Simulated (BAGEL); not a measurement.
**C2H6BN (B(NCMe)H3) at HF/6-31G(d) (density fitting with qzvpp-jkfit, spherical functions)**

What is the vertical ionisation energy of C2H6BN (B(NCMe)H3) at HF/6-31G* (density fitting with qzvpp-jkfit, spherical functions)? 

Program for the calculation: BAGEL 1.2.2.

2 further runs of the same task are left out: 2 set aside as unsound or not needed. Runs told in other sessions of the task aren't counted.

## (1) The molecule

C2H6BN: 10 atoms, total charge 0, spin state singlet. SMILES: `[H]B([H])([H])<-N#CC`. The shape is that of a GFN2-xTB optimisation.

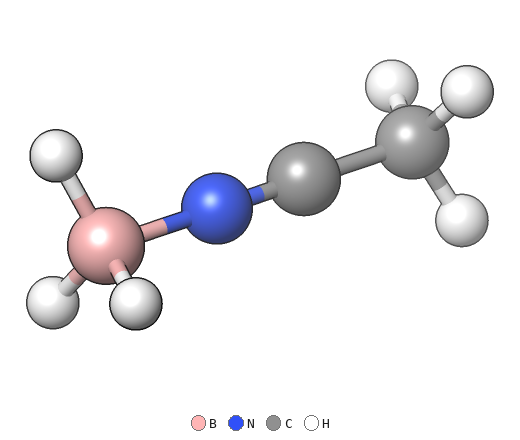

The structure, seen from a chosen angle (boron pink, nitrogen blue, carbon grey, hydrogen white).

## (2) The energy at HF/6-31G(d) (density fitting with qzvpp-jkfit, spherical functions)

Input file calc.json:

```json
{ "bagel" : [

{
  "title" : "molecule",
  "basis" : "6-31gs.json",
  "df_basis" : "qzvpp-jkfit",
  "angstrom" : true,
  "geometry" : [
    { "atom" : "B", "xyz" : [       0.000530,       0.005460,      -2.041160 ] },
    { "atom" : "N", "xyz" : [      -0.001640,       0.001890,      -0.576530 ] },
    { "atom" : "C", "xyz" : [      -0.000460,      -0.002010,       0.573550 ] },
    { "atom" : "C", "xyz" : [      -0.000390,      -0.005320,       2.006910 ] },
    { "atom" : "H", "xyz" : [      -1.025580,      -0.038640,       2.376640 ] },
    { "atom" : "H", "xyz" : [       0.484200,       0.897890,       2.378760 ] },
    { "atom" : "H", "xyz" : [       0.540280,      -0.877830,       2.374590 ] },
    { "atom" : "H", "xyz" : [       1.149340,       0.007890,      -2.362200 ] },
    { "atom" : "H", "xyz" : [      -0.574550,       0.999730,      -2.363090 ] },
    { "atom" : "H", "xyz" : [      -0.571740,      -0.989050,      -2.367470 ] }
  ]
},

{
  "title" : "hf"
},

{
  "title" : "print",
  "file" : "orbitals.molden",
  "orbitals" : true
}

]}
```

The basis set 6-31G* is read from a file made from the Basis Set Exchange's data (not shown).

On the command line:

```console
$ BAGEL_NUM_THREADS=1 BAGEL calc.json > calc.out
```

Log:

```text
* using 1 threads per process

  ===============================================================
  ===============================================================

  *** Geometry ***

  { "atom" : "B", "xyz" : [      0.001002,      0.010318,     -3.857233 ] },
  { "atom" : "N", "xyz" : [     -0.003099,      0.003572,     -1.089484 ] },
  { "atom" : "C", "xyz" : [     -0.000869,     -0.003798,      1.083852 ] },
  { "atom" : "C", "xyz" : [     -0.000737,     -0.010053,      3.792510 ] },
  { "atom" : "H", "xyz" : [     -1.938065,     -0.073019,      4.491199 ] },
  { "atom" : "H", "xyz" : [      0.915005,      1.696766,      4.495205 ] },
  { "atom" : "H", "xyz" : [      1.020981,     -1.658858,      4.487325 ] },
  { "atom" : "H", "xyz" : [      2.171938,      0.014910,     -4.463911 ] },
  { "atom" : "H", "xyz" : [     -1.085742,      1.889216,     -4.465593 ] },
  { "atom" : "H", "xyz" : [     -1.080432,     -1.869034,     -4.473870 ] },

  Number of auxiliary basis functions:      410

  Since a DF basis is specified, we compute 2- and 3-index integrals:
    o Being stored without compression. Storage requirement is 0.015 GB

  Number of basis functions:       68
  Number of electrons      :       30

    * METHOD: MOLECULE                             0.42

  *** RHF ***

  === Nuclear Repulsion ===
   102.1505698297

      * DIIS with orbital gradients will be used.

  === RHF iteration (6-31gs.json) ===
      0       -158.12147589          0.02378472           0.08
      1       -158.20845795          0.02145450           0.08
      2       -158.31748564          0.00246830           0.08
      3       -158.32014775          0.00054240           0.10
      4       -158.32027897          0.00012172           0.07
      5       -158.32028780          0.00003620           0.06
      6       -158.32028831          0.00000947           0.07
      7       -158.32028836          0.00000137           0.08
      8       -158.32028836          0.00000075           0.08
      9       -158.32028836          0.00000014           0.08
     10       -158.32028836          0.00000004           0.08
     11       -158.32028836          0.00000001           0.06
     12       -158.32028836          0.00000000           0.06
    * SCF iteration converged.

    * Permanent dipole moment:
           (    0.000939,     0.008452,    -3.165600) a.u.

    * METHOD: HF                                   1.26

    * METHOD: PRINT                                0.03

  ===============================================================
```

Run time: 2.2 s. Hardware: 1 thread of AMD EPYC, shared host; peak memory 0.085 GiB.

## (3) The doublet cation at the same level

Input file input.json:

```json
{ "bagel" : [

{
  "title" : "molecule",
  "basis" : "6-31gs.json",
  "df_basis" : "qzvpp-jkfit",
  "angstrom" : true,
  "geometry" : [
    { "atom" : "B", "xyz" : [    0.000530,    0.005460,   -2.041160 ] },
    { "atom" : "N", "xyz" : [   -0.001640,    0.001890,   -0.576530 ] },
    { "atom" : "C", "xyz" : [   -0.000460,   -0.002010,    0.573550 ] },
    { "atom" : "C", "xyz" : [   -0.000390,   -0.005320,    2.006910 ] },
    { "atom" : "H", "xyz" : [   -1.025580,   -0.038640,    2.376640 ] },
    { "atom" : "H", "xyz" : [    0.484200,    0.897890,    2.378760 ] },
    { "atom" : "H", "xyz" : [    0.540280,   -0.877830,    2.374590 ] },
    { "atom" : "H", "xyz" : [    1.149340,    0.007890,   -2.362200 ] },
    { "atom" : "H", "xyz" : [   -0.574550,    0.999730,   -2.363090 ] },
    { "atom" : "H", "xyz" : [   -0.571740,   -0.989050,   -2.367470 ] }
  ]
},
{ "title" : "uhf", "charge" : 1, "nopen" : 1 },
{ "title" : "print", "file" : "orbitals.molden", "orbitals" : true }

]}
```

The basis set 6-31G* is read from a file made from the Basis Set Exchange's data (not shown).

On the command line:

```console
$ BAGEL_NUM_THREADS=1 BAGEL input.json > input.out
```

Log:

```text
* using 1 threads per process

  ===============================================================
  ===============================================================

  *** Geometry ***

  { "atom" : "B", "xyz" : [      0.001002,      0.010318,     -3.857233 ] },
  { "atom" : "N", "xyz" : [     -0.003099,      0.003572,     -1.089484 ] },
  { "atom" : "C", "xyz" : [     -0.000869,     -0.003798,      1.083852 ] },
  { "atom" : "C", "xyz" : [     -0.000737,     -0.010053,      3.792510 ] },
  { "atom" : "H", "xyz" : [     -1.938065,     -0.073019,      4.491199 ] },
  { "atom" : "H", "xyz" : [      0.915005,      1.696766,      4.495205 ] },
  { "atom" : "H", "xyz" : [      1.020981,     -1.658858,      4.487325 ] },
  { "atom" : "H", "xyz" : [      2.171938,      0.014910,     -4.463911 ] },
  { "atom" : "H", "xyz" : [     -1.085742,      1.889216,     -4.465593 ] },
  { "atom" : "H", "xyz" : [     -1.080432,     -1.869034,     -4.473870 ] },

  Number of auxiliary basis functions:      410

  Since a DF basis is specified, we compute 2- and 3-index integrals:
    o Being stored without compression. Storage requirement is 0.015 GB

  Number of basis functions:       68
  Number of electrons      :       30

    * METHOD: MOLECULE                             0.34

  *** Open-shell HF ***

  === Nuclear Repulsion ===
   102.1505698297

      * DIIS with orbital gradients will be used.

  === UHF iteration (6-31gs.json) ===
      0       -157.81984731          0.03920941           0.14
      1       -157.91140849          0.03051339           0.14
      2       -157.93515983          0.02505138           0.14
      3       -157.97554428          0.00217124           0.13
      4       -157.97766696          0.00095439           0.13
      5       -157.97820884          0.00043371           0.13
      6       -157.97833584          0.00013766           0.13
      7       -157.97835532          0.00008874           0.13
      8       -157.97836952          0.00007401           0.13
      9       -157.97838033          0.00007072           0.13
     10       -157.97838714          0.00006931           0.15
     11       -157.97839128          0.00006983           0.13
     12       -157.97837751          0.00006744           0.13
     13       -157.97830761          0.00005334           0.13
     14       -157.97826040          0.00004032           0.13
     15       -157.97825394          0.00003264           0.13
     16       -157.97827452          0.00002500           0.13
     17       -157.97828034          0.00002395           0.13
     18       -157.97831107          0.00001470           0.13
     19       -157.97832651          0.00001004           0.13
     20       -157.97833206          0.00000733           0.13
     21       -157.97833453          0.00000509           0.14
     22       -157.97833492          0.00000414           0.13
     23       -157.97833509          0.00000388           0.13
     24       -157.97833505          0.00000346           0.13
     25       -157.97833498          0.00000292           0.13
     26       -157.97833476          0.00000200           0.13
     27       -157.97833462          0.00000144           0.14
     28       -157.97833471          0.00000104           0.14
     29       -157.97833476          0.00000072           0.14
     30       -157.97833484          0.00000056           0.13
     31       -157.97833487          0.00000039           0.12
     32       -157.97833489          0.00000027           0.13
     33       -157.97833491          0.00000016           0.13
     34       -157.97833491          0.00000008           0.13
     35       -157.97833491          0.00000006           0.13
     36       -157.97833491          0.00000005           0.12
     37       -157.97833491          0.00000004           0.12
     38       -157.97833491          0.00000004           0.12
     39       -157.97833491          0.00000003           0.12
     40       -157.97833491          0.00000003           0.12
     41       -157.97833491          0.00000003           0.12
     42       -157.97833491          0.00000003           0.12
     43       -157.97833491          0.00000003           0.13
     44       -157.97833491          0.00000003           0.14
     45       -157.97833491          0.00000002           0.16
     46       -157.97833491          0.00000002           0.16
     47       -157.97833491          0.00000001           0.16
     48       -157.97833491          0.00000001           0.16
    * SCF iteration converged.

    * S^2 (UHF) is 0.7876

    * Permanent dipole moment:
           (    0.342225,     0.000779,    -0.284284) a.u.

    * METHOD: UHF                                  6.78

    * METHOD: PRINT                                0.04

  ===============================================================
```

It took 7.8 s on 1 thread of AMD EPYC, shared host; peak memory 0.082 GiB.

## (4) Outcome

At HF/6-31G* (density fitting with qzvpp-jkfit, spherical functions):

| quantity | value |
| --- | --- |
| singlet C2H6BN: total energy | -158.32029 Eh |
| singlet C2H6BN: dipole moment | 8.05 D |
| singlet C2H6BN: HOMO energy | -10.56 eV |
| singlet C2H6BN: LUMO energy | 3.90 eV |
| singlet C2H6BN: HOMO–LUMO gap | 14.46 eV |
| doublet cation: total energy | -157.97833 Eh |
| doublet cation: ⟨S²⟩ | 0.788 |
| vertical ionisation energy (to the doublet cation) | 9.305 eV |

What this shows: Removing an electron at fixed nuclei costs 9.31 eV (898 kJ/mol). −ε(HOMO) before ionisation, 10.56 eV, is 1.26 eV above this ionisation energy.
